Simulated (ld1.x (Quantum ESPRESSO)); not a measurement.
# Ytterbium: generating and testing a TM potential

Task: generate the file, and judge it by its errors in other configurations, its logarithmic derivatives, its ghosts and its cutoff.

Method: ld1.x (Quantum ESPRESSO) 7.5, PBEsol, scalar-relativistic.

### 1 Starting point

The settings as typed:

| Item | Value |
| --- | --- |
| element | ytterbium (Yb, Z = 70) |
| type | norm-conserving Troullier–Martins (Kleinman–Bylander form) |
| frozen core | [Xe] |
| valence charge | 16 |
| reference configuration | 4f14 5d0 6s2 6p0 |
| partial waves | 6s (bound): rc 3.55 bohr; 6p (bound, empty): rc 3.00 bohr; 5d (bound, empty): rc 2.75 bohr; 4f (bound): rc 1.25 bohr |
| local potential | all-electron potential smoothed inside 2.70 bohr (lloc = -2) |
| core correction | Bessel-smoothed model core inside 0.95 bohr |

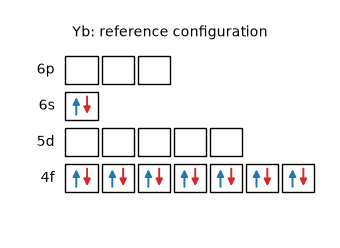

The outer shells as boxes. The arrows follow Hund's rule for the drawing; the calculation itself is spin-unpolarised.

### 2 The generation run

Yb.in

```
 &input
   title='Yb', zed=70., rel=1, dft='PBESOL', iswitch=3,
   config='[Xe] 4f14 5d0 6s2 6p0',
   nld=4, rlderiv=3.85, eminld=-2.0, emaxld=5.0, deld=0.02
 /
 &inputp
   pseudotype=2, tm=.true., lloc=-2, rcloc=2.70,
   nlcc=.true., new_core_ps=.true., rcore=0.95,
   file_pseudopw='Yb.UPF', file_wfcaegen='ae.wfc', file_wfcncgen='nc.wfc', file_beta='beta', file_chi='chi'
 /
4
6S  1  0   2.00   0.00  3.55  3.55  0.0
6P  2  1   0.00   0.00  3.00  3.00  0.0
5D  3  2   0.00   0.00  2.75  2.75  0.0
4F  4  3  14.00   0.00  1.25  1.25  0.0
 &test
   configts(1)='4f14 5d0 6s2 6p0'
 /
```

The run is started by

```
$ ld1.x < Yb.in > Yb.out
```

The output, Yb.out (without the banner and most projector matrices):

```text
     Program LD1 v.7.5
     --------------------------- All-electron run ----------------------------

     Yb
     scalar relativistic calculation

     atomic number is 70.00
     dft =PBESOL   lsd =0 sic =0 latt =0  beta=0.20 tr2=1.0E-14
     Exchange-correlation= PBESOL
                           (   1   4  10   8   0   0   0)
     mesh =1269 r(mesh) =  99.63413 a.u. xmin = -7.00 dx = 0.01250
     1 Ry =  13.60569312 eV, c = 137.03599908

     n l     nl                  e(Ry)          e(Ha)          e(eV)
     1 0     1S 1( 2.00)     -4499.7418     -2249.8709    -61222.1055
     2 0     2S 1( 2.00)      -762.3879      -381.1940    -10372.8161
     2 1     2P 1( 6.00)      -671.9551      -335.9775     -9142.4144
     3 0     3S 1( 2.00)      -171.8240       -85.9120     -2337.7846
     3 1     3P 1( 6.00)      -144.5695       -72.2848     -1966.9685
     4 0     4S 1( 2.00)       -33.7819       -16.8909      -459.6255
     4 1     4P 1( 6.00)       -24.8361       -12.4180      -337.9119
     3 2     3D 1(10.00)      -111.3884       -55.6942     -1515.5160
     5 0     5S 1( 2.00)        -4.0404        -2.0202       -54.9721
     5 1     5P 1( 6.00)        -2.0182        -1.0091       -27.4595
     4 2     4D 1(10.00)       -13.0682        -6.5341      -177.8024
     4 3     4F 1(14.00)        -0.2249        -0.1124        -3.0596
     5 2     5D 1( 0.00)        -0.0499        -0.0249        -0.6784
     6 0     6S 1( 2.00)        -0.2893        -0.1447        -3.9362
     6 1     6P 1( 0.00)        -0.0797        -0.0398        -1.0841

     final scf error:  7.7E-15 reached in  34 iterations

     Etot =  -28110.876065 Ry,  -14055.438033 Ha, -382467.953163 eV

     Ekin =   30636.252158 Ry,   15318.126079 Ha,  416827.445300 eV
     Encl =  -69211.796673 Ry,  -34605.898336 Ha, -941674.466021 eV
     Eh   =   11041.470558 Ry,    5520.735279 Ha,  150226.860045 eV
     Exc  =    -576.802109 Ry,    -288.401054 Ha,   -7847.792487 eV

     normalization and overlap integrals

     s(1S/1S) =  1.000000  <r> =   0.0197  <r2> =    0.0005  r(max) =   0.0123
     s(2S/2S) =  1.000000  <r> =   0.0833  <r2> =    0.0082  r(max) =   0.0708
     s(2P/2P) =  1.000000  <r> =   0.0742  <r2> =    0.0067  r(max) =   0.0572
     s(3S/3S) =  1.000000  <r> =   0.2168  <r2> =    0.0537  r(max) =   0.1997
     s(3P/3P) =  1.000000  <r> =   0.2163  <r2> =    0.0542  r(max) =   0.1972
     s(4S/4S) =  1.000000  <r> =   0.4880  <r2> =    0.2689  r(max) =   0.4557
     s(4P/4P) =  1.000000  <r> =   0.5184  <r2> =    0.3059  r(max) =   0.4790
     s(3D/3D) =  1.000000  <r> =   0.1961  <r2> =    0.0451  r(max) =   0.1595
     s(5S/5S) =  1.000000  <r> =   1.2080  <r2> =    1.6462  r(max) =   1.0661
     s(5P/5P) =  1.000000  <r> =   1.4507  <r2> =    2.4070  r(max) =   1.2386
     s(4D/4D) =  1.000000  <r> =   0.5602  <r2> =    0.3646  r(max) =   0.4912
     s(4F/4F) =  1.000001  <r> =   0.7912  <r2> =    0.8859  r(max) =   0.4851
     s(5D/5D) =  1.000000  <r> =   3.8321  <r2> =   19.6663  r(max) =   2.1202
     s(6S/6S) =  1.000000  <r> =   3.9084  <r2> =   17.4593  r(max) =   3.2838
     s(6P/6P) =  1.000000  <r> =   5.7870  <r2> =   39.0182  r(max) =   4.6600

     ------------------------ End of All-electron run ------------------------

     --------------------- Generating NC pseudopotential ---------------------

      Generating local potential from pseudized AE potential:
      Matching radius rcloc =   2.7000
      Enforcing V''(0)=0 (lloc=-2)

      Local pseudo, rcloc= 2.722 Estimated cut-off energy=     4.62 Ry

      Computing core charge for nlcc:

       r > 0.95 : true rho core
      Core charge pseudized with two Bessel functions
      Integrated core pseudo-charge :  18.50

      Wfc   6S  rcut= 3.584  Using Troullier-Martins method

      Wfc   6P  rcut= 3.009  Using Troullier-Martins method

      Wfc   5D  rcut= 2.722  Using Troullier-Martins method

      Wfc   4F  rcut= 1.254  Using Troullier-Martins method

     ------------------- End of pseudopotential generation -------------------

     [... the all-electron block is printed once more ...]


     Computing logarithmic derivative in   3.83924
     Computing logarithmic derivative in   3.83924
     Computing the partial wave expansion
     R is outside the sphere for l=    0 j= 0.00
     R is outside the sphere for l=    1 j= 0.00
     R is outside the sphere for l=    2 j= 0.00
     R is outside the sphere for l=    3 j= 0.00

     ---------------------- Testing the pseudopotential ----------------------

     Yb
     scalar relativistic calculation

     atomic number is 70.00   valence charge is 16.00
     dft =PBESOL   lsd =0 sic =0 latt =0  beta=0.20 tr2=1.0E-14
     mesh =1269 r(mesh) =  99.63413 xmin = -7.00 dx = 0.01250

     n l     nl             e AE (Ry)        e PS (Ry)    De AE-PS (Ry)
     4 3     4F   1(14.00)       -0.22488       -0.22487       -0.00000
     3 2     5D   1( 0.00)       -0.04986       -0.04986       -0.00000
     1 0     6S   1( 2.00)       -0.28930       -0.28930        0.00000
     2 1     6P   1( 0.00)       -0.07968       -0.07968       -0.00000

     eps = 4.3E-15  iter =  9

     Etot =  -28110.876065 Ry,  -14055.438033 Ha, -382467.953163 eV
     Etotps =  -273.106742 Ry,    -136.553371 Ha,   -3715.806518 eV

     Ekin =     492.506071 Ry,     246.253036 Ha,    6700.886469 eV
     Encl =    -460.609193 Ry,    -230.304596 Ha,   -6266.907329 eV
     Ehrt =     237.067250 Ry,     118.533625 Ha,    3225.464249 eV
     Ecxc =     -81.168458 Ry,     -40.584229 Ha,   -1104.353130 eV
     (Ecc =     -36.813141 Ry,     -18.406571 Ha,    -500.868300 eV)
     Epseu=    -460.902412 Ry,    -230.451206 Ha,   -6270.896776 eV

     ---------------------- End of pseudopotential test ----------------------
```

Wall time 2.9 s (1 thread of Neoverse-V2, shared host). This counts the later configuration tests of the new file too.

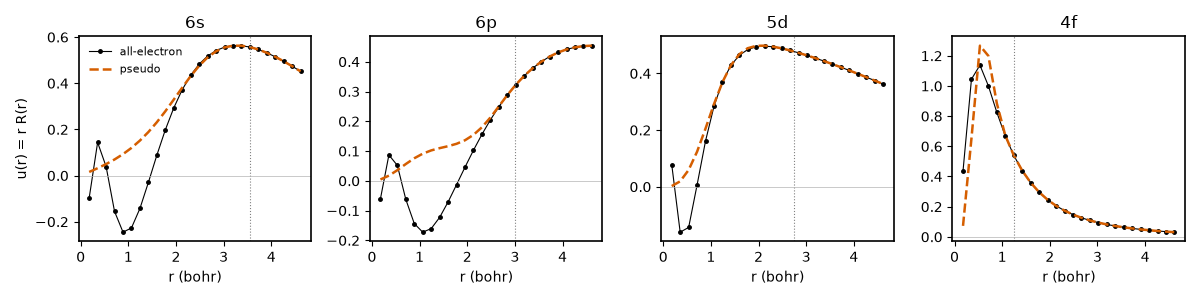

Bound waves of the atom and their pseudo partners (6s, 6p, 5d, 4f), with the matching radii dotted. The curves join 26 sampled radii, too few to resolve the innermost nodes.

[end of part 1 of 2]
